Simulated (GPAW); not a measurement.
# SrCl2 (2H monolayer): sheet polarisability

Wanted: the sheet polarisability of SrCl2 (2H monolayer), with cost.

Program: GPAW 26.7.0. Level of theory: LDA and many-body steps on it, plane waves. Results are calculated unless marked as measured.

**1. The structure**

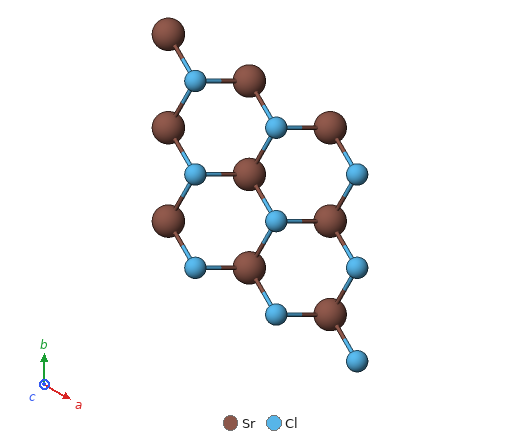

Start, viewed from above; strontium brown, chlorine blue. 3×3×1 cells are drawn.

The cell holds 3 atoms: 1 Sr and 2 Cl. Its edges and angles: a = 4.067 Å, b = 4.067 Å, c = 14.700 Å, α = 90.0°, β = 90.0°, γ = 120.0°. Vacuum lies along c.

Structure file:

```xyz
3
Lattice="4.0673 0.0000 0.0000 -2.0337 3.5224 0.0000 0.0000 0.0000 14.7000" Properties=species:S:1:pos:R:3
Sr    0.0000    2.3483    7.3500
Cl    2.0337    1.1741    8.9822
Cl    2.0337    1.1741    5.7178
```

The structure was relaxed with LDA. The runs that relaxed it are not among those shown.

**2. Empty states on the mesh, 15×15×1 mesh, 280 bands**

This step: GPAW 26.7.0; DFT, LDA, plane waves, PAW.

The sums over transitions need many empty states on a uniform mesh; this step solves for them.

run.py reads:

```python
import json
import numpy as np
from gpaw.mpi import world
from gpaw import GPAW

calc = GPAW('gs.gpw').fixed_density(kpts={'size': (15, 15, 1), 'gamma': True},
    nbands=326,
    convergence={'bands': 280},
    txt='nscf.txt')
calc.write('full.gpw', mode='all')
res = {}
kpts = calc.get_ibz_k_points()
res['kpts'] = kpts
res['eigenvalues'] = [calc.get_eigenvalues(kpt=k) for k in range(len(kpts))]
res['n_electrons'] = calc.get_number_of_electrons()

if world.rank == 0:
    with open('result.json', 'w') as f:
        json.dump(res, f, default=lambda x: x.tolist())
```

Run with:

```bash
$ mpirun -n 4 gpaw python run.py
```

Numbers of over 12 decimals in the logs are rounded to 6 here.

What it wrote:

```text
Diagonalizing LCAO Hamiltonian
Converting LCAO to pw mode
convergence criteria:
- Maximum integral of absolute [eigenst]ate change: 4e-08 eV^2 / valence electron
maximum number of iterations: 100

SCF iterations
|iter     |     time |      energy | eigst |  dens |
|iter:   1|  |             | +4.53 |       |
|iter:   2|  |             | +3.35 |       |
|iter:   3|  |             | +2.22 |       |
[...]
|iter:  15|  |             | -7.06 |       |
|iter:  16|  |             | -7.31 |       |
|iter:  17|  |             | -7.63c|       |
SCF steps: 17
  __  _  _
 | _ |_)|_||  |
 |__||  | ||/\| - 26.7.0

Input parameters:
  mode=PW(ecut=450.000000),
  convergence={'bands': 280},
  gpts=array([20, 20, 72]),
  kpts=MonkhorstPack(size=(15, 15, 1), gamma=True),
  maxiter=100,
  nbands=326,
  occupations=Occupations(name='fermi-dirac', width=0.001, fixmagmom=False),
  parallel={},
  xc=XC(name='LDA')
# Writing to full.gpw (mode='all')
  [... matrices ...]

timing:  # [seconds]
  Total: 0.178  # ━━━━━━━━━━━━━━━━━━━━━━━━━━━━━━━━━━━━━━━━━━━━━━━━━━━━━━━━━━━
```

Elapsed: 6.5 min, on 4 MPI ranks of Arm Neoverse V2, shared host; peak memory 1.7 GiB; 26 min of CPU time.

Numbers from this step:

```
gap                                                           : 4.798 eV
k of the valence top                                          : 0.2667, -0.1333, 0
k of the conduction bottom                                    : 0.4667, 0, 0
least direct gap                                              : 4.845 eV
k points computed                                             : 27
lowest point of the top converged band, above the valence top : 69.6214 eV
```

On this mesh the gap is 4.798 eV.

**3. RPA response**

The response function is computed on a frequency grid, with local fields up to the given cutoff.

This step: linear response, RPA, on LDA, plane waves, PAW.

run.py reads:

```python
import json
import numpy as np
from gpaw.mpi import world
from gpaw.response.df import DielectricFunction

df = DielectricFunction('full.gpw',
    ecut=50,
    nbands=280,
    eta=0.2,
    frequencies={'type': 'nonlinear', 'domega0': 0.05, 'omega2': 10.0},
    intraband=False,
    truncation='2D',
    txt='df.txt')
res = {'optical': {}, 'eels': []}
for d in 'x':
    y0, y = df.get_polarizability(direction=d, xc='RPA', filename=None)
    res['optical'][d] = [y0.real, y0.imag, y.real, y.imag]
res['w'] = df.get_frequencies()
for q_c in [[0.0666666667, 0, 0], [0.2, 0, 0], [0.4666666667, 0, 0], [0.8, 0, 0], [1.2, 0, 0]]:
    res['eels'].append(df.get_eels_spectrum(q_c=q_c, xc='RPA', filename=None))

if world.rank == 0:
    with open('result.json', 'w') as f:
        json.dump(res, f, default=lambda x: x.tolist())
```

Run with:

```bash
$ mpirun -n 4 gpaw python run.py
```

What it wrote:

```text
Using integrator: PointIntegrator
NonLinearFrequencyDescriptor(from 0.000 to 104.177 eV, 393 points)
Nonperiodic BCs:  [False False  True]
Using integrator: PointIntegrator
NonLinearFrequencyDescriptor(from 0.000 to 104.177 eV, 393 points)
Nonperiodic BCs:  [False False  True]

Calculating chi0 body with:
    Ground state adapter containing:
    Number of spins: 1
    Number of kpoints: 225
    Number of irreducible kpoints: 27
    Number of completely occupied states: 12
    Number of partially occupied states: 12
    Occupied states memory: 5.2734375 M / cpu

    Linear response parametrization:
    q_c: [0.0, 0.0, 0.0]
    Number of frequency points: 393
    Planewave cutoff: 50.0
    Number of bands: 280
    Number of planewaves: 179
    Broadening (eta): 0.2
    comm.size: 4
    kncomm.size: 4
    blockcomm.size: 1

    Memory estimate of potentially large arrays:
        chi0_wGG: 192.140396 M / cpu
Integrating chi0 body.

Symmetries of q_c:
    Direct symmetries (Uq -> q): 12
    Indirect symmetries (TUq -> q): 12
In total 24 allowed symmetries.

  [... matrices ...]
27 groups of equivalent kpoints. 88.0% reduction.

Integral kind: spectral function

Calculating chi0 optical extensions with:
    Ground state adapter containing:
    Number of spins: 1
    Number of kpoints: 225
    Number of irreducible kpoints: 27
    Number of completely occupied states: 12
    Number of partially occupied states: 12
    Occupied states memory: 5.2734375 M / cpu

    Linear response parametrization:
    Number of frequency points: 393
    Planewave cutoff: 50.0
    Number of bands: 280
    Number of planewaves: 179
    Broadening (eta): 0.2
Integrating chi0 head and wings.

Symmetries of q_c:
    Direct symmetries (Uq -> q): 12
    Indirect symmetries (TUq -> q): 12
In total 24 allowed symmetries.

  [... matrices ...]
27 groups of equivalent kpoints. 88.0% reduction.

Integral kind: spectral function wings

Calculating chi0 body with:
    Ground state adapter containing:
    Number of spins: 1
    Number of kpoints: 225
    Number of irreducible kpoints: 27
    Number of completely occupied states: 12
    Number of partially occupied states: 12
    Occupied states memory: 5.2734375 M / cpu

    Linear response parametrization:
    q_c: [0.0666666667, 0.0, 0.0]
    Number of frequency points: 393
    Planewave cutoff: 50.0
    Number of bands: 280
    Number of planewaves: 176
    Broadening (eta): 0.2
    comm.size: 4
    kncomm.size: 4
    blockcomm.size: 1

    Memory estimate of potentially large arrays:
        chi0_wGG: 185.75390625 M / cpu
Integrating chi0 body.

Symmetries of q_c:
    Direct symmetries (Uq -> q): 4
    Indirect symmetries (TUq -> q): 0
In total 4 allowed symmetries.

  [... matrices ...]
120 groups of equivalent kpoints. 46.666667% reduction.

Integral kind: spectral function

[... 4 further calls ...]
```

The job ended after 3.4 min (4 MPI ranks; peak memory 3.1 GiB; 14 min of CPU time).

This step gave:

```yaml
static_polarisability_of_the_sheet_a: 0.8446
the_same_without_local_fields: 1.115
```

The static value is 0.84.

The Im polarisability of the sheet has structure finer than the step of the table below, so its rows give means over 2.5 eV, whole bins alone (the curve runs from 0 to 39.8 eV). Peaks (eV: height): xx, no local fields 8.20: 2.71, 23.00: 0.760; xx, local fields 8.20: 1.93.

RPA, broadening 0.2 eV. Im polarisability of the sheet against photon energy; means over each step:

```tsv
photon energy (eV)	xx, no local fields (Å)	xx, local fields (Å)
2.5	0.0210	0.0145
5.0	0.431	0.287
7.5	1.91	1.32
10.0	1.43	1.14
12.5	0.956	0.613
15.0	0.668	0.508
17.5	0.431	0.357
20.0	0.431	0.443
22.5	0.612	0.342
25.0	0.216	0.363
27.5	0.110	0.237
30.0	0.0585	0.182
32.5	0.0359	0.110
35.0	0.0346	0.0852
37.5	0.0220	0.0721
```

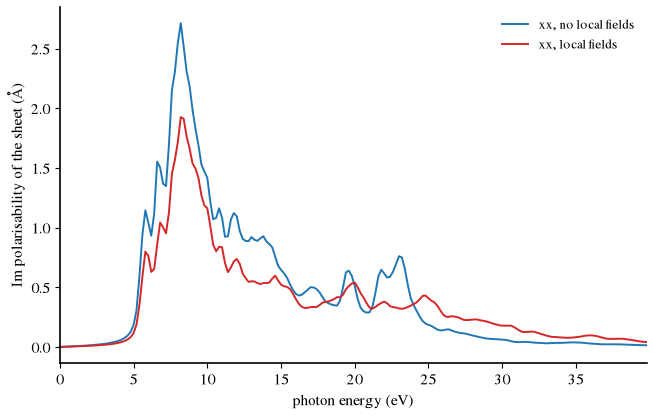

Im polarisability of the sheet, plotted against photon energy.

**4. RPA response, local-field cutoff (15×15×1 mesh, 280 bands, screening to 15 eV, broadening 0.2 eV)**

run.py, as its differences from that of step 3:

```diff
@@ -6,3 +6,3 @@
 df = DielectricFunction('full.gpw',
-    ecut=50,
+    ecut=15,
     nbands=280,
@@ -18,3 +18,3 @@
 res['w'] = df.get_frequencies()
-for q_c in [[0.0666666667, 0, 0], [0.2, 0, 0], [0.4666666667, 0, 0], [0.8, 0, 0], [1.2, 0, 0]]:
+for q_c in [[0.4666666667, 0, 0]]:
     res['eels'].append(df.get_eels_spectrum(q_c=q_c, xc='RPA', filename=None))
```

Run with:

```bash
$ mpirun -n 4 gpaw python run.py
```

What it wrote:

```text
Using integrator: PointIntegrator
NonLinearFrequencyDescriptor(from 0.000 to 104.177 eV, 393 points)
Nonperiodic BCs:  [False False  True]
Using integrator: PointIntegrator
NonLinearFrequencyDescriptor(from 0.000 to 104.177 eV, 393 points)
Nonperiodic BCs:  [False False  True]

Calculating chi0 body with:
    Ground state adapter containing:
    Number of spins: 1
    Number of kpoints: 225
    Number of irreducible kpoints: 27
    Number of completely occupied states: 12
    Number of partially occupied states: 12
    Occupied states memory: 5.2734375 M / cpu

    Linear response parametrization:
    q_c: [0.0, 0.0, 0.0]
    Number of frequency points: 393
    Planewave cutoff: 15.0
    Number of bands: 280
    Number of planewaves: 39
    Broadening (eta): 0.2
    comm.size: 4
    kncomm.size: 4
    blockcomm.size: 1

    Memory estimate of potentially large arrays:
        chi0_wGG: 9.120987 M / cpu
Integrating chi0 body.

Symmetries of q_c:
    Direct symmetries (Uq -> q): 12
    Indirect symmetries (TUq -> q): 12
In total 24 allowed symmetries.

  [... matrices ...]
27 groups of equivalent kpoints. 88.0% reduction.

Integral kind: spectral function

Calculating chi0 optical extensions with:
    Ground state adapter containing:
    Number of spins: 1
    Number of kpoints: 225
    Number of irreducible kpoints: 27
    Number of completely occupied states: 12
    Number of partially occupied states: 12
    Occupied states memory: 5.2734375 M / cpu

    Linear response parametrization:
    Number of frequency points: 393
    Planewave cutoff: 15.0
    Number of bands: 280
    Number of planewaves: 39
    Broadening (eta): 0.2
Integrating chi0 head and wings.

Symmetries of q_c:
    Direct symmetries (Uq -> q): 12
    Indirect symmetries (TUq -> q): 12
In total 24 allowed symmetries.

  [... matrices ...]
27 groups of equivalent kpoints. 88.0% reduction.

Integral kind: spectral function wings

Calculating chi0 body with:
    Ground state adapter containing:
    Number of spins: 1
    Number of kpoints: 225
    Number of irreducible kpoints: 27
    Number of completely occupied states: 12
    Number of partially occupied states: 12
    Occupied states memory: 5.2734375 M / cpu

    Linear response parametrization:
    q_c: [0.4666666667, 0.0, 0.0]
    Number of frequency points: 393
    Planewave cutoff: 15.0
    Number of bands: 280
    Number of planewaves: 28
    Broadening (eta): 0.2
    comm.size: 4
    kncomm.size: 4
    blockcomm.size: 1

    Memory estimate of potentially large arrays:
        chi0_wGG: 4.701416015625 M / cpu
Integrating chi0 body.

Symmetries of q_c:
    Direct symmetries (Uq -> q): 4
    Indirect symmetries (TUq -> q): 0
In total 4 allowed symmetries.

  [... matrices ...]
120 groups of equivalent kpoints. 46.666667% reduction.

Integral kind: spectral function
```

It took 51 s on 4 MPI ranks; peak memory 1.7 GiB; 3.4 min of CPU time.

This step gave:

* static polarisability of the sheet (Å): 0.8999
* the same without local fields: 1.115

The static value is 0.90.

**5. RPA response, fewer bands (15×15×1 mesh, 17 bands, screening to 50 eV, broadening 0.2 eV)**

run.py, as its differences from that of step 4:

```diff
@@ -6,4 +6,4 @@
 df = DielectricFunction('full.gpw',
-    ecut=15,
-    nbands=280,
+    ecut=50,
+    nbands=17,
     eta=0.2,
@@ -18,3 +18,3 @@
 res['w'] = df.get_frequencies()
-for q_c in [[0.4666666667, 0, 0]]:
+for q_c in []:
     res['eels'].append(df.get_eels_spectrum(q_c=q_c, xc='RPA', filename=None))
```

Run with:

```bash
$ mpirun -n 4 gpaw python run.py
```

What it wrote:

```text
Using integrator: PointIntegrator
NonLinearFrequencyDescriptor(from 0.000 to 41.404 eV, 306 points)
Nonperiodic BCs:  [False False  True]
Using integrator: PointIntegrator
NonLinearFrequencyDescriptor(from 0.000 to 41.404 eV, 306 points)
Nonperiodic BCs:  [False False  True]

Calculating chi0 body with:
    Ground state adapter containing:
    Number of spins: 1
    Number of kpoints: 225
    Number of irreducible kpoints: 27
    Number of completely occupied states: 12
    Number of partially occupied states: 12
    Occupied states memory: 5.2734375 M / cpu

    Linear response parametrization:
    q_c: [0.0, 0.0, 0.0]
    Number of frequency points: 306
    Planewave cutoff: 50.0
    Number of bands: 17
    Number of planewaves: 179
    Broadening (eta): 0.2
    comm.size: 4
    kncomm.size: 4
    blockcomm.size: 1

    Memory estimate of potentially large arrays:
        chi0_wGG: 149.605499 M / cpu
Integrating chi0 body.

Symmetries of q_c:
    Direct symmetries (Uq -> q): 12
    Indirect symmetries (TUq -> q): 12
In total 24 allowed symmetries.

  [... matrices ...]
27 groups of equivalent kpoints. 88.0% reduction.

Integral kind: spectral function

Calculating chi0 optical extensions with:
    Ground state adapter containing:
    Number of spins: 1
    Number of kpoints: 225
    Number of irreducible kpoints: 27
    Number of completely occupied states: 12
    Number of partially occupied states: 12
    Occupied states memory: 5.2734375 M / cpu

    Linear response parametrization:
    Number of frequency points: 306
    Planewave cutoff: 50.0
    Number of bands: 17
    Number of planewaves: 179
    Broadening (eta): 0.2
Integrating chi0 head and wings.

Symmetries of q_c:
    Direct symmetries (Uq -> q): 12
    Indirect symmetries (TUq -> q): 12
In total 24 allowed symmetries.

  [... matrices ...]
27 groups of equivalent kpoints. 88.0% reduction.

Integral kind: spectral function wings
```

The job ended after 6.5 s (4 MPI ranks; peak memory 2.1 GiB).

This step gave:

| Quantity | Value |
| --- | --- |
| static polarisability of the sheet (Å) | 0.5925 |
| the same without local fields | 0.6583 |

**6. RPA response, scissors (15×15×1 mesh, 280 bands, screening to 50 eV, broadening 0.2 eV)**

run.py, as its differences from that of step 5:

```diff
@@ -7,3 +7,3 @@
     ecut=50,
-    nbands=17,
+    nbands=280,
     eta=0.2,
@@ -12,2 +12,3 @@
     truncation='2D',
+    eshift=1.5,
     txt='df.txt')
```

Run with:

```bash
$ mpirun -n 4 gpaw python run.py
```

What it wrote:

```text
Using integrator: PointIntegrator
NonLinearFrequencyDescriptor(from 0.000 to 104.177 eV, 393 points)
Nonperiodic BCs:  [False False  True]
Using integrator: PointIntegrator
NonLinearFrequencyDescriptor(from 0.000 to 104.177 eV, 393 points)
Nonperiodic BCs:  [False False  True]

Calculating chi0 body with:
    Ground state adapter containing:
    Number of spins: 1
    Number of kpoints: 225
    Number of irreducible kpoints: 27
    Number of completely occupied states: 12
    Number of partially occupied states: 12
    Occupied states memory: 5.2734375 M / cpu

[...]
Ground state adapter containing:
    Number of spins: 1
    Number of kpoints: 225
    Number of irreducible kpoints: 27
    Number of completely occupied states: 12
    Number of partially occupied states: 12
    Occupied states memory: 5.2734375 M / cpu

    Linear response parametrization:
    Number of frequency points: 393
    Planewave cutoff: 50.0
    Number of bands: 280
    Number of planewaves: 179
    Broadening (eta): 0.2
Integrating chi0 head and wings.

Symmetries of q_c:
    Direct symmetries (Uq -> q): 12
    Indirect symmetries (TUq -> q): 12
In total 24 allowed symmetries.

  [... matrices ...]
27 groups of equivalent kpoints. 88.0% reduction.

Integral kind: spectral function wings
```

The job ended after 24 s (4 MPI ranks; peak memory 3.3 GiB; 94 s of CPU time).

Numbers from this step:

* static polarisability of the sheet (Å): 0.7409
* the same without local fields: 0.9612

The static value is 0.74.

The Im polarisability of the sheet has structure finer than the step of the table below, so its rows give means over 2.5 eV, whole bins alone (the curve runs from 0 to 39.8 eV). Peaks (eV: height): xx, no local fields 9.60: 2.68, 24.60: 0.772; xx, local fields 9.80: 1.96.

RPA, broadening 0.2 eV. Im polarisability of the sheet against photon energy; means over each step:

```tsv
photon energy (eV)	xx, no local fields (Å)	xx, local fields (Å)
2.5	0.0107	0.00754
5.0	0.0470	0.0319
7.5	0.948	0.627
10.0	2.09	1.56
12.5	1.12	0.838
15.0	0.880	0.566
17.5	0.520	0.427
20.0	0.446	0.414
22.5	0.452	0.411
25.0	0.506	0.360
27.5	0.149	0.316
30.0	0.0851	0.223
32.5	0.0474	0.157
35.0	0.0342	0.0931
37.5	0.0295	0.0877
```

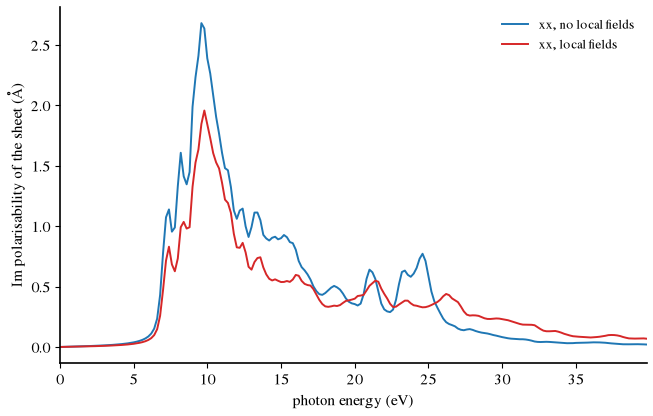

Im polarisability of the sheet against photon energy.

**7. RPA response, no empty band (15×15×1 mesh, 12 bands, screening to 30 eV, broadening 0.2 eV)**

run.py, as its differences from that of step 6:

```diff
@@ -6,4 +6,4 @@
 df = DielectricFunction('full.gpw',
-    ecut=50,
-    nbands=280,
+    ecut=30,
+    nbands=12,
     eta=0.2,
@@ -12,3 +12,2 @@
     truncation='2D',
-    eshift=1.5,
     txt='df.txt')
```

Run with:

```bash
$ mpirun -n 4 gpaw python run.py
```

What it wrote:

```text
Using integrator: PointIntegrator
NonLinearFrequencyDescriptor(from 0.000 to 32.488 eV, 278 points)
Nonperiodic BCs:  [False False  True]
Using integrator: PointIntegrator
NonLinearFrequencyDescriptor(from 0.000 to 32.488 eV, 278 points)
Nonperiodic BCs:  [False False  True]

Calculating chi0 body with:
    Ground state adapter containing:
    Number of spins: 1
    Number of kpoints: 225
    Number of irreducible kpoints: 27
    Number of completely occupied states: 12
    Number of partially occupied states: 12
    Occupied states memory: 5.2734375 M / cpu

[...]
Ground state adapter containing:
    Number of spins: 1
    Number of kpoints: 225
    Number of irreducible kpoints: 27
    Number of completely occupied states: 12
    Number of partially occupied states: 12
    Occupied states memory: 5.2734375 M / cpu

    Linear response parametrization:
    Number of frequency points: 278
    Planewave cutoff: 30.0
    Number of bands: 12
    Number of planewaves: 79
    Broadening (eta): 0.2
Integrating chi0 head and wings.

Symmetries of q_c:
    Direct symmetries (Uq -> q): 12
    Indirect symmetries (TUq -> q): 12
In total 24 allowed symmetries.

  [... matrices ...]
27 groups of equivalent kpoints. 88.0% reduction.

Integral kind: spectral function wings
```

Run time: 3.7 s. Hardware: 4 MPI ranks; peak memory 0.69 GiB.

Numbers from this step:

```
static polarisability of the sheet (Å) : 0
the same without local fields          : 0
```

The run ended normally, though the input holds a fault or crude settings.

The fault put into this input: no empty band.

**8. The runs together**

Times are wall times on 4 MPI ranks of Arm Neoverse V2, shared host, good to a factor of about two.

The polarisability of a sheet is α = (ε − 1) L / 4π, with L the height of the cell, and does not depend on L.

```tsv
run	static polarisability (Å)	without local fields	time
RPA response	0.84	1.12	3.4 min
RPA response, local-field cutoff (15×15×1 mesh, 280 bands, screening to 15 eV, broadening 0.2 eV)	0.90	1.12	51 s
RPA response, fewer bands (15×15×1 mesh, 17 bands, screening to 50 eV, broadening 0.2 eV)	0.59	0.66	6.5 s
RPA response, scissors (15×15×1 mesh, 280 bands, screening to 50 eV, broadening 0.2 eV)	0.74	0.96	24 s
```

**9. Outcome**

```
RPA response                                                                                      : static polarisability (Å) 0.84
RPA response, local-field cutoff (15×15×1 mesh, 280 bands, screening to 15 eV, broadening 0.2 eV) : static polarisability (Å) 0.90
RPA response, fewer bands (15×15×1 mesh, 17 bands, screening to 50 eV, broadening 0.2 eV)         : static polarisability (Å) 0.59
RPA response, scissors (15×15×1 mesh, 280 bands, screening to 50 eV, broadening 0.2 eV)           : static polarisability (Å) 0.74
```

In words: In the optical limit the electronic static polarisability (Å) is 0.84, against 1.12 without local fields. RPA response, local-field cutoff (15×15×1 mesh, 280 bands, screening to 15 eV, broadening 0.2 eV): static polarisability (Å) = 0.90. RPA response, fewer bands (15×15×1 mesh, 17 bands, screening to 50 eV, broadening 0.2 eV): static polarisability (Å) = 0.59. RPA response, scissors (15×15×1 mesh, 280 bands, screening to 50 eV, broadening 0.2 eV): static polarisability (Å) = 0.74. ε(0) converges slowly with a Γ-centred mesh, and this one is not shown settled. Unless a shift is named, the levels are those of the density functional, and only a kernel with a long-range part can bind an exciton.

[Paths, hosts, dates, memory and timing lines, banners, echoed tables and standing remarks are left out of the program output.]

[Logs are printed without paths, hosts, clocks, repeated set-up lines and the standing remarks that a program may print on its own settings, such as how far it seeks lower states.]

[Runs of the session that timed out or met a known fault of the program may be left out.]

[Hosts, paths, dates, database ids (printed as entryN), source tags and the programs' standing remarks are cut or masked in the printed files.]
